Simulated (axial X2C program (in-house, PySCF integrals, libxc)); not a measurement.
Relativistic diatomic calculation, with input and output: AtCo⁺

AtCo⁺, single determinant with Ω = 9/2. Computed at this level: PBE0, two-component X2C with atomic mean-field Coulomb and Gaunt terms, At dyall-cv3z, Co dyall-cv3z (cores contracted) (axial X2C program (in-house, PySCF integrals, libxc)).

## Output
```
two-component X2C + atomic mean field  PBE0
basis functions 256  fitting functions 1417  grid points 5802
iter        total energy     max residual
   1     -24277.175371816     8.07e-05
   2     -24277.175371819     7.85e-06
converged
one-electron -34080.24825160  Coulomb 9822.36574392  exact exchange -118.29426854  xc functional -362.44732355  nuclear repulsion 484.81504953  atomic mean-field constant -23.36632157
```

## The points of the curve

| R (Å) | E (hartree) | dipole (D; origin at the first atom, positive when the second is positive) | highest filled (eV) | lowest empty (eV) |
| --- | --- | --- | --- | --- |
| 2.280 | −24277.164273 | 7.92 | −12.39 | −9.47 |
| 2.355 | −24277.171110 | 8.17 | −12.35 | −9.48 |
| 2.430 | −24277.174505 | 8.40 | −12.31 | −9.50 |
| 2.505 | −24277.175372 | 8.61 | −12.28 | −9.51 |
| 2.593 | −24277.174116 | 8.83 | −12.25 | −9.53 |
| 2.680 | −24277.171229 | 9.03 | −12.09 | −9.53 |

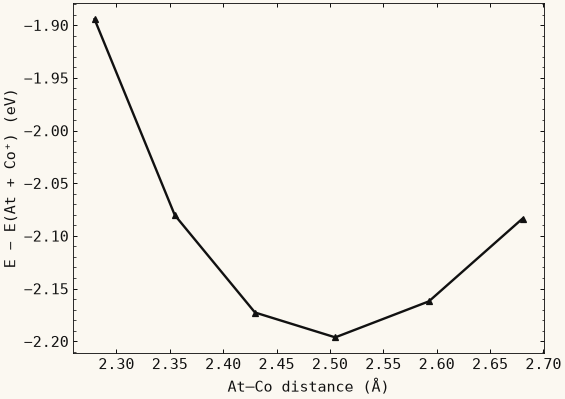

Figure 1. Energy at 6 bond lengths, for one set of occupations held fixed; the line joins the points. A polynomial of degree 4 through 6 points gives rₑ = 2.499 Å, ωₑ = 230.3 cm⁻¹, ωₑxₑ = 0.87 cm⁻¹ and Bₑ = 0.05867 cm⁻¹. The minimum lies 2.20 eV below At + Co⁺, each computed as one determinant at the same level.

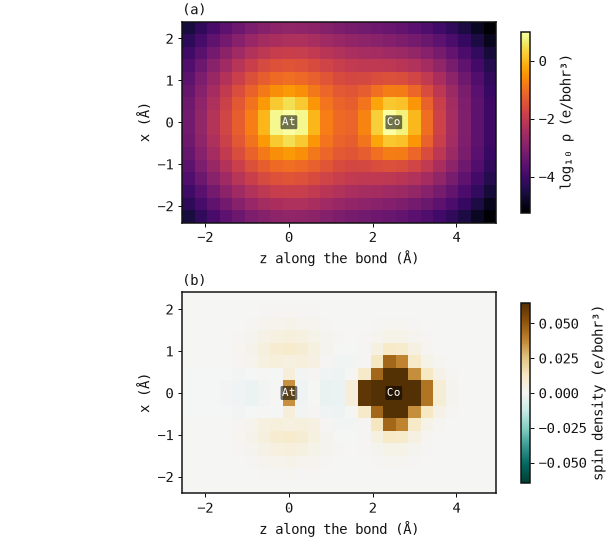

Figure 2. (a) electron density on a logarithmic scale; (b) spin density, in a plane that holds the axis, at 2.50 Å, on points 0.3 Å apart (one half computed, the other mirrored); the structure near the nuclei is finer than these points.

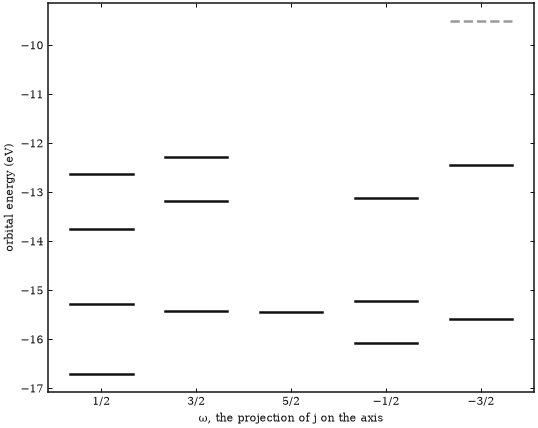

Figure 3. Orbital energies near the frontier at 2.50 Å, filled (solid) and empty (dashed). The highest filled spinor (3/2; 89 % At p, 6 % Co d) lies at −12.28 eV, the lowest empty one (−3/2; 60 % At p, 35 % Co d) at −9.51 eV.

## Input file
```
{"zs": [85, 27], "q": 1, "bas": ["dyall-cv3z", "dyall-cv3z"], "levels": ["PBE0", "HF", "r2SCAN"], "cc": true, "r0": 2.58, "thr": -1.0, "nmax": 90, "npts": 10, "nst": 2, "ntry": 6}
```

The line is the task of a batch: nuclear charges, charge, bases, the levels to run, a first guess of the distance and further settings. This report covers PBE0 with spin-orbit coupling. The log is that of the reference distance 2.505 Å, started from orbitals converged before.

The run was one of a batch that the task file lists, launched with:
```bash
python <driver script> task.json out
```

## Summary

| quantity | value |
| --- | --- |
| outcome | converged |
| bond length rₑ | 2.499 Å |
| ωₑ | 230.3 cm⁻¹ |
| energy at the minimum | −24277.17538 hartree |
| depth below the fragments | 2.20 eV |
| hardware | 1 thread of Arm Neoverse V1, 24 GiB of memory available, shared host |
| wall time | 16 s |
| peak memory | 1 GiB |

## Remarks

To bear in mind: 6 of the 10 points asked for were kept.
